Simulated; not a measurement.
# Density of states of glassy 84SiO₂-16BaO (mol %)

Glassy 84SiO₂-16BaO (mol %). The cell has 71 atoms. It was melted and quenched with a classical force field, then relaxed with the functional used here. Computed with revPBE (a plane-wave cutoff of 420 eV and the Γ point alone). The curves show what each element contributes.

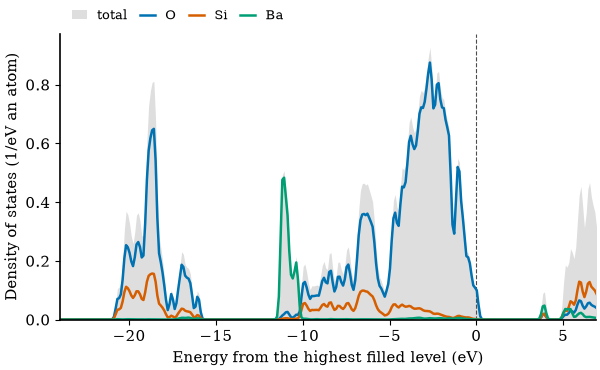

Filled and empty levels are 3.9 eV apart. Only the Γ point was run; other k-points may narrow this a little. The uppermost 1.5 eV of filled states are almost all O p. Above the gap the curves fall short of the total, since atomic orbitals describe the empty states only in part. The lone peak at 3.9 eV is a single level: the Γ point catches only the bottom of that band, and more k-points would fill the empty stretch above it. Gaps from revPBE are as a rule too small. This cell is one sample of the disorder; single levels at the edges of the gap, and with them its width, differ from sample to sample.

Run time: 12 s on 4 threads of Arm Neoverse V2, shared host (SCF and DOS, revPBE, Ba4Si21O46, 71 atoms, k-mesh 1×1×1, cutoff 420 eV).
